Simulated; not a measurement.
## Nudged elastic band, with input and output: GaH3OF

The run: nudged elastic band of GaH3OF, multiplicity 2. Method and program: UKS B3LYP/def2-SVP.

It belongs to a series of runs on one base structure; here: band between the two ends. Figures and captions count atoms from 1; the log counts them from 0 in places.

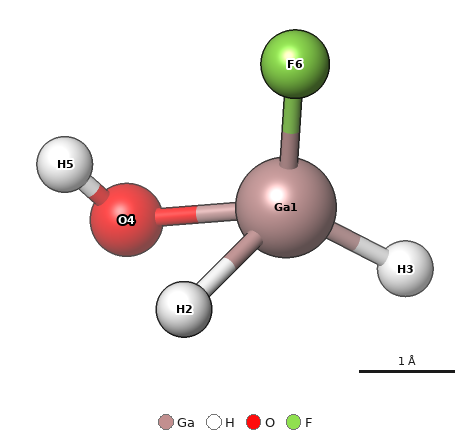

**Figure 1.** The input geometry (ball-and-stick view, seen at a tilt; atoms are numbered from 1 in the order of the input). Sticks mark near contacts.

The input:
```yaml
crystal:
  periodic: [false, false, false]
  atoms:
    - { symbol: Ga, position_ang: [0.177718, 0.127224, 0.504405] }
    - { symbol: H, position_ang: [-0.190921, -1.579394, 0.724245] }
    - { symbol: H, position_ang: [1.543967, 0.465755, -0.146216] }
    - { symbol: O, position_ang: [-1.282134, -0.403711, -0.529763] }
    - { symbol: H, position_ang: [-2.104094, -0.424459, -0.008847] }
    - { symbol: F, position_ang: [-0.394836, 0.967886, 1.949675] }
magnetization:
  spin_polarized: true
  initial_magnetization: 1
basis:
  gaussian: { orbitals: def2-SVP }
hamiltonian:
  xc: b3lyp
neb:
  order_check: false
  images: 9
  f_tol: 0.05
  max_iterations: 60
  final_atoms:
    - { symbol: Ga, position_ang: [0.10203306, -0.37320311, -0.27261246] }
    - { symbol: H, position_ang: [0.23108894, -0.95105164, 2.50035175] }
    - { symbol: H, position_ang: [1.2784293, 0.71413942, -0.38025224] }
    - { symbol: O, position_ang: [-1.51317699, 0.27084106, -0.77853822] }
    - { symbol: H, position_ang: [-2.23863828, -0.36687024, -0.76991781] }
    - { symbol: F, position_ang: [-0.11003603, -0.14055449, 2.19446798] }
  initial_path:
    images:
      - { positions_ang: [[0.177718, 0.127224, 0.504405], [-0.190921, -1.579394, 0.724245], [1.543967, 0.465755, -0.146216], [-1.282134, -0.403711, -0.529763], [-2.104094, -0.424459, -0.008847], [-0.394836, 0.967886, 1.949675]] }
      - { positions_ang: [[0.14632809, 0.09950311, 0.40669509], [-0.17128983, -1.24501625, 0.94526366], [1.52038767, 0.37053804, -0.25378209], [-1.31966227, -0.34591694, -0.61776169], [-2.07642082, -0.53254085, -0.15564992], [-0.34964283, 0.80673388, 2.16873394]] }
      - { positions_ang: [[0.11493818, 0.07178222, 0.30898519], [-0.15165867, -0.91063849, 1.16628233], [1.49680833, 0.27532107, -0.36134818], [-1.35719055, -0.28812288, -0.70576037], [-2.04874765, -0.64062269, -0.30245284], [-0.30444965, 0.64558176, 2.38779287]] }
      - { positions_ang: [[0.08354827, 0.04406133, 0.21127528], [-0.1320275, -0.57626074, 1.38730099], [1.473229, 0.18010411, -0.46891427], [-1.39471882, -0.23032881, -0.79375906], [-2.02107447, -0.74870454, -0.44925576], [-0.25925648, 0.48442965, 2.60685181]] }
      - { positions_ang: [[0.05215836, 0.01634045, 0.11356538], [-0.11239634, -0.24188298, 1.60831966], [1.44964966, 0.08488714, -0.57648036], [-1.43224709, -0.17253475, -0.88175774], [-1.9934013, -0.85678638, -0.59605868], [-0.2140633, 0.32327753, 2.82591075]] }
      - { positions_ang: [[0.02076845, -0.01138044, 0.01585547], [-0.09276517, 0.09249477, 1.82933832], [1.42607033, -0.01032982, -0.68404645], [-1.46977536, -0.11474069, -0.96975643], [-1.96572812, -0.96486823, -0.7428616], [-0.16887013, 0.16212541, 3.04496968]] }
      - { positions_ang: [[0.03702137, -0.08374498, -0.04183812], [-0.02799435, -0.11621451, 1.96354101], [1.39654212, 0.13456403, -0.62328761], [-1.47845569, -0.03762434, -0.93151278], [-2.02031015, -0.84526863, -0.74827285], [-0.15710331, 0.10158943, 2.87486934]] }
      - { positions_ang: [[0.0532743, -0.15610951, -0.0995317], [0.03677647, -0.32492379, 2.09774369], [1.36701392, 0.27945788, -0.56252876], [-1.48713602, 0.03949201, -0.89326914], [-2.07489218, -0.72566903, -0.75368409], [-0.14533649, 0.04105345, 2.704769]] }
      - { positions_ang: [[0.06952722, -0.22847405, -0.15722529], [0.1015473, -0.53363308, 2.23194638], [1.33748571, 0.42435172, -0.50176992], [-1.49581634, 0.11660836, -0.8550255], [-2.12947421, -0.60606943, -0.75909533], [-0.13356967, -0.01948253, 2.53466866]] }
      - { positions_ang: [[0.08578014, -0.30083858, -0.21491887], [0.16631812, -0.74234236, 2.36614907], [1.3079575, 0.56924557, -0.44101108], [-1.50449667, 0.19372471, -0.81678186], [-2.18405625, -0.48646984, -0.76450657], [-0.12180285, -0.08001851, 2.36456832]] }
      - { positions_ang: [[0.10203306, -0.37320311, -0.27261246], [0.23108894, -0.95105164, 2.50035175], [1.2784293, 0.71413942, -0.38025224], [-1.51317699, 0.27084106, -0.77853822], [-2.23863828, -0.36687024, -0.76991781], [-0.11003603, -0.14055449, 2.19446798]] }
```

Machine: 2 threads of Arm Neoverse V1, 24 GiB of memory available, shared host.

Launched with:
```bash
dft run input.yaml --threads 2 --pin off --max-ram 3072MiB --backend cpu --events-out ev --progress --plain --runs-dir out
```

Output:
```
Engine: dft, aarch64-unknown-linux-gnu
Functional definition: B3LYP
  parameter a0 = 0.2
  parameter ax = 0.72
  parameter ac = 0.81
  exchange = (1 - a0 - ax)*slater_x + ax*b88_x + a0*exact_x
  correlation = (1 - ac)*vwn_rpa_c + ac*lyp_c
782 factors; integrals over basis functions are off by at most 3.1e-4 eV
mean field evaluation 1: about -57173.6605 eV, gradient 4.6e1 eV
mean field evaluation 2: about -57145.1907 eV, gradient 9.5e1 eV
mean field evaluation 4: about -57180.5493 eV, gradient 1.1e1 eV
mean field evaluation 8: about -57180.9635 eV, gradient 3.8e-1 eV
mean field evaluation 16: about -57180.9642 eV, gradient 5.4e-5 eV
mean field -57180.96417637 eV, -2101.3616748319 hartree, gradient 5.4e-5 eV, S^2 0.756851; 0 other end points of the search recorded, 0 dependent functions left out
the calculation of the forces begins
reference -57180.96439886 eV, -2101.3616830084 hartree; 26, 25 occupied and 49, 50 virtual orbitals, 782 factors
784 factors; integrals over basis functions are off by at most 1.0e-3 eV
mean field evaluation 32: about -57181.1373 eV, gradient 4.3e-5 eV
mean field -57181.13734703 eV, -2101.3680387363 hartree, gradient 4.3e-5 eV, S^2 0.753155; 0 other end points of the search recorded, 0 dependent functions left out
[... from here on the field's lines of each further geometry are left out, up to the last ...]
NEB iter   1: max|band force component| = 4.401e1 eV/Å  barrier→ = 5.5646 eV  barrier← = 5.7378 eV  Δτ_max = 0.1982 Å  (350 SCF iters)
NEB iter   2: max|band force component| = 3.152e0 eV/Å  barrier→ = 1.2802 eV  barrier← = 1.4533 eV  Δτ_max = 0.2000 Å  (315 SCF iters)
NEB iter   3: max|band force component| = 7.733e0 eV/Å  barrier→ = 0.7349 eV  barrier← = 0.9080 eV  Δτ_max = 0.0980 Å  (300 SCF iters)
NEB iter   4: max|band force component| = 2.015e0 eV/Å  barrier→ = 0.6003 eV  barrier← = 0.7735 eV  Δτ_max = 0.2000 Å  (291 SCF iters)
NEB iter   5: max|band force component| = 1.086e0 eV/Å  barrier→ = 0.5960 eV  barrier← = 0.7692 eV  Δτ_max = 0.2000 Å  (297 SCF iters)
NEB iter   6: max|band force component| = 9.199e-1 eV/Å  barrier→ = 0.4935 eV  barrier← = 0.6667 eV  Δτ_max = 0.2000 Å  (292 SCF iters)
NEB iter   7: max|band force component| = 1.886e0 eV/Å  barrier→ = 0.4418 eV  barrier← = 0.6150 eV  Δτ_max = 0.1011 Å  (297 SCF iters)
NEB iter   8: max|band force component| = 9.094e-1 eV/Å  barrier→ = 0.5884 eV  barrier← = 0.7615 eV  Δτ_max = 0.2000 Å  (280 SCF iters)
NEB iter   9: max|band force component| = 1.156e0 eV/Å  barrier→ = 0.6253 eV  barrier← = 0.7984 eV  Δτ_max = 0.1002 Å  (292 SCF iters)
NEB iter  10: max|band force component| = 1.160e0 eV/Å  barrier→ = 0.5886 eV  barrier← = 0.7618 eV  Δτ_max = 0.1012 Å  (286 SCF iters)
NEB iter  11: max|band force component| = 5.300e-1 eV/Å  barrier→ = 0.6063 eV  barrier← = 0.7795 eV  Δτ_max = 0.1000 Å  (292 SCF iters)
NEB iter  12: max|band force component| = 6.073e-1 eV/Å  barrier→ = 0.5212 eV  barrier← = 0.6943 eV  Δτ_max = 0.0498 Å  (291 SCF iters)
NEB iter  13: max|band force component| = 4.650e-1 eV/Å  barrier→ = 0.4706 eV  barrier← = 0.6438 eV  CI = image 5  Δτ_max = 0.0498 Å  (269 SCF iters)
NEB iter  14: max|band force component| = 4.097e-1 eV/Å  barrier→ = 0.4660 eV  barrier← = 0.6392 eV  CI = image 5  Δτ_max = 0.0503 Å  (263 SCF iters)
NEB iter  15: max|band force component| = 2.705e-1 eV/Å  barrier→ = 0.5088 eV  barrier← = 0.6820 eV  CI = image 5  Δτ_max = 0.1000 Å  (273 SCF iters)
NEB iter  16: max|band force component| = 1.135e0 eV/Å  barrier→ = 0.5013 eV  barrier← = 0.6745 eV  CI = image 5  Δτ_max = 0.0491 Å  (289 SCF iters)
NEB iter  17: max|band force component| = 2.191e-1 eV/Å  barrier→ = 0.5207 eV  barrier← = 0.6939 eV  CI = image 5  Δτ_max = 0.0189 Å  (272 SCF iters)
NEB iter  18: max|band force component| = 1.050e-1 eV/Å  barrier→ = 0.5184 eV  barrier← = 0.6916 eV  CI = image 5  Δτ_max = 0.0980 Å  (246 SCF iters)
NEB iter  19: max|band force component| = 4.385e-1 eV/Å  barrier→ = 0.5154 eV  barrier← = 0.6886 eV  CI = image 5  Δτ_max = 0.0502 Å  (268 SCF iters)
NEB iter  20: max|band force component| = 1.051e-1 eV/Å  barrier→ = 0.5149 eV  barrier← = 0.6881 eV  CI = image 5  Δτ_max = 0.0369 Å  (263 SCF iters)
NEB iter  21: max|band force component| = 6.907e-2 eV/Å  barrier→ = 0.5148 eV  barrier← = 0.6880 eV  CI = image 5  Δτ_max = 0.0094 Å  (243 SCF iters)
the calculation of the forces begins
reference -57181.13154288 eV, -2101.3678254378 hartree; 26, 25 occupied and 49, 50 virtual orbitals, 784 factors
783 factors; integrals over basis functions are off by at most 1.2e-3 eV
mean field -57180.44937080 eV, -2101.3427560762 hartree, gradient 4.3e-5 eV, S^2 0.752031; 1 other end points of the search recorded, 0 dependent functions left out
the calculation of the forces begins
reference -57180.44959334 eV, -2101.3427642544 hartree; 26, 25 occupied and 49, 50 virtual orbitals, 783 factors
NEB iter  22: max|band force component| = 1.719e-2 eV/Å  barrier→ = 0.5148 eV  barrier← = 0.6880 eV  CI = image 5  Δτ_max = 0.0000 Å  (479 SCF iters)
```

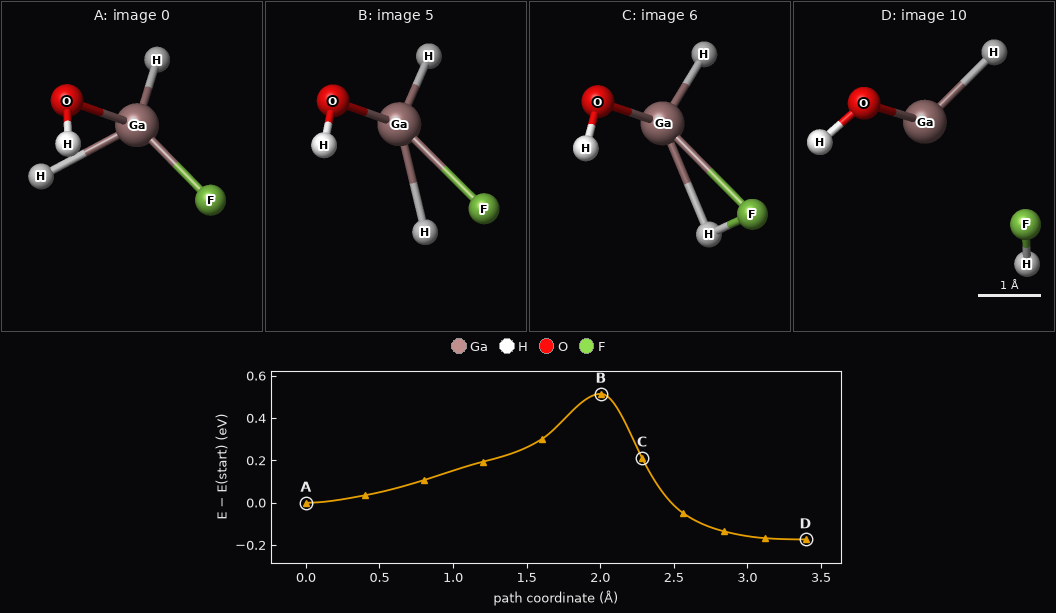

**Figure 2.** Images of the last band (counted from 0; ball-and-stick, seen at a tilt) above the energy along the path; the line is a cubic interpolation that uses the forces. The highest image is number 5, 0.515 eV above the start and 0.688 eV above the end (the climbing image); the end lies 0.173 eV below the start. The path is 3.40 Å long. The band converged in 22 iterations.

```
Total energy: -57180.44959334 eV, -2101.3427642544 hartree
Atom 0 at     0.122037    -0.158630     0.179587 Å, force    -0.000168    -0.001246    -0.001840 eV/Å
Atom 1 at     0.004125    -0.675765     1.910471 Å, force    -0.000111    -0.001988    -0.000660 eV/Å
Atom 2 at     1.469018     0.344214    -0.418577 Å, force     0.000196     0.000275     0.000066 eV/Å
Atom 3 at    -1.343202    -0.355430    -0.821678 Å, force    -0.000249     0.000135    -0.000216 eV/Å
Atom 4 at    -2.158910    -0.554785    -0.344061 Å, force     0.000439    -0.000473    -0.000148 eV/Å
Atom 5 at    -0.343367     0.553696     1.987756 Å, force    -0.000107     0.003298     0.002798 eV/Å
Dipole moment:    -0.003035    -0.199440     0.094843 e Å
this run last wrote the band of iteration 22 to [file]
```

The last band as extended XYZ (Å, eV, eV/Å):
```
6
Properties=species:S:1:pos:R:3:forces:R:3 image=0 energy=-57180.96418
Ga    0.1777    0.1272    0.5044   -0.0004   0.0021   0.0005
H    -0.1909   -1.5794    0.7242    0.0006  -0.0030  -0.0016
H     1.5440    0.4658   -0.1462   -0.0021  -0.0011   0.0004
O    -1.2821   -0.4037   -0.5298   -0.0063  -0.0042  -0.0023
H    -2.1041   -0.4245   -0.0088    0.0080   0.0028  -0.0010
F    -0.3948    0.9679    1.9497    0.0003   0.0034   0.0040
6
Properties=species:S:1:pos:R:3:forces:R:3 image=1 energy=-57180.92895
Ga    0.1142    0.1009    0.4874    0.0210   0.0035   0.0208
H     0.0673   -1.5978    0.9528   -0.0608  -0.0194  -0.0811
H     1.4956    0.3991   -0.1659    0.0142   0.0150   0.0171
O    -1.3021   -0.4049   -0.5682    0.0152  -0.0277   0.0274
H    -2.1680   -0.2958   -0.1409    0.0172  -0.0250   0.0314
F    -0.4573    0.9518    1.9283   -0.0068   0.0535  -0.0155
6
Properties=species:S:1:pos:R:3:forces:R:3 image=2 energy=-57180.85721
Ga    0.0483    0.1004    0.4202   -0.0010  -0.0067   0.0618
H     0.2416   -1.4583    1.3249    0.0222  -0.0777  -0.1467
H     1.4654    0.3434   -0.1900    0.0031  -0.0141   0.0421
O    -1.3011   -0.4319   -0.6579    0.0153  -0.0533   0.0548
H    -2.1904   -0.3208   -0.2901    0.0030   0.0176   0.0160
F    -0.5141    0.9206    1.8865   -0.0426   0.1342  -0.0280
6
Properties=species:S:1:pos:R:3:forces:R:3 image=3 energy=-57180.77033
Ga    0.0411    0.1097    0.3063   -0.0209   0.0301   0.0082
H     0.2025   -1.2386    1.6552    0.0477  -0.1047  -0.0598
H     1.4659    0.3518   -0.2614    0.0021  -0.0144   0.0388
O    -1.3002   -0.4423   -0.7417    0.0087  -0.0314   0.0405
H    -2.1757   -0.4365   -0.3309    0.0026   0.0235   0.0097
F    -0.4839    0.8093    1.8660   -0.0403   0.0969  -0.0374
6
Properties=species:S:1:pos:R:3:forces:R:3 image=4 energy=-57180.66288
Ga    0.0707    0.0153    0.2441   -0.0571   0.1787   0.0749
H     0.1066   -0.9586    1.8366    0.1006  -0.2801  -0.0649
H     1.4587    0.3574   -0.3577    0.0015  -0.0506   0.0578
O    -1.3203   -0.4075   -0.7892    0.0259  -0.0798   0.0444
H    -2.1642   -0.5336   -0.3361   -0.0121   0.0352   0.0152
F    -0.4018    0.6803    1.8958   -0.0588   0.1966  -0.1273
6
Properties=species:S:1:pos:R:3:forces:R:3 image=5 energy=-57180.44937
Ga    0.1220   -0.1586    0.1796   -0.0002  -0.0012  -0.0018
H     0.0041   -0.6758    1.9105   -0.0001  -0.0020  -0.0007
H     1.4690    0.3442   -0.4186    0.0002   0.0003   0.0001
O    -1.3432   -0.3554   -0.8217   -0.0002   0.0001  -0.0002
H    -2.1589   -0.5548   -0.3441    0.0004  -0.0005  -0.0001
F    -0.3434    0.5537    1.9878   -0.0001   0.0033   0.0028
6
Properties=species:S:1:pos:R:3:forces:R:3 image=6 energy=-57180.75098
Ga    0.1555   -0.2607    0.0703    0.2027  -0.6151  -0.5628
H    -0.0252   -0.6025    1.9749   -0.2667   0.7755   0.5231
H     1.4669    0.4190   -0.4498    0.0442   0.2426  -0.1531
O    -1.3850   -0.2541   -0.8418   -0.1319   0.2420  -0.1401
H    -2.1663   -0.5252   -0.3424    0.0249  -0.0524  -0.0343
F    -0.2962    0.3767    2.0824    0.1268  -0.5926   0.3670
6
Properties=species:S:1:pos:R:3:forces:R:3 image=7 energy=-57181.01188
Ga    0.1861   -0.3577   -0.0604    0.0634  -0.2307  -0.2230
H    -0.0220   -0.6570    2.1039   -0.0387   0.0578   0.3073
H     1.4290    0.5369   -0.4886   -0.0412   0.0972  -0.0943
O    -1.4159   -0.1105   -0.8466   -0.0280   0.1494  -0.0251
H    -2.1616   -0.5174   -0.3850    0.0215  -0.0399  -0.0828
F    -0.2658    0.2590    2.1702    0.0230  -0.0338   0.1179
6
Properties=species:S:1:pos:R:3:forces:R:3 image=8 energy=-57181.09876
Ga    0.1897   -0.3837   -0.1555    0.0033  -0.0409  -0.0536
H    -0.0041   -0.7708    2.2732    0.0016  -0.0067   0.1392
H     1.3756    0.6341   -0.5007   -0.0287   0.0199  -0.0299
O    -1.4343    0.0381   -0.8253   -0.0061   0.0517   0.0067
H    -2.1650   -0.5036   -0.4992    0.0000  -0.0167  -0.0698
F    -0.2122    0.1392    2.2010    0.0298  -0.0073   0.0074
6
Properties=species:S:1:pos:R:3:forces:R:3 image=9 energy=-57181.13132
Ga    0.1589   -0.3844   -0.2274   -0.0052  -0.0069  -0.0117
H     0.0469   -0.8727    2.4291    0.0074   0.0006   0.0436
H     1.3270    0.6871   -0.4724   -0.0092   0.0022   0.0006
O    -1.4713    0.1668   -0.7882   -0.0055   0.0126   0.0028
H    -2.1936   -0.4570   -0.6394   -0.0036  -0.0029  -0.0311
F    -0.1182    0.0135    2.1918    0.0162  -0.0056  -0.0043
6
Properties=species:S:1:pos:R:3:forces:R:3 image=10 energy=-57181.13735
Ga    0.1020   -0.3732   -0.2726   -0.0065  -0.0079   0.0028
H     0.2311   -0.9511    2.5004    0.0008  -0.0016  -0.0003
H     1.2784    0.7141   -0.3803    0.0055   0.0065  -0.0011
O    -1.5132    0.2708   -0.7785   -0.0002   0.0009   0.0011
H    -2.2386   -0.3669   -0.7699    0.0018   0.0002   0.0001
F    -0.1100   -0.1406    2.1945   -0.0014   0.0020  -0.0025
```

Key numbers:

```tsv
quantity	value
outcome	converged
highest image above the start	0.515 eV
highest image above the end	0.688 eV
wall time	7 min (CPU time 14 min)
peak memory	0.23 GiB
```

Remarks:

Whether the highest image is a saddle point, and of what order, was not checked.
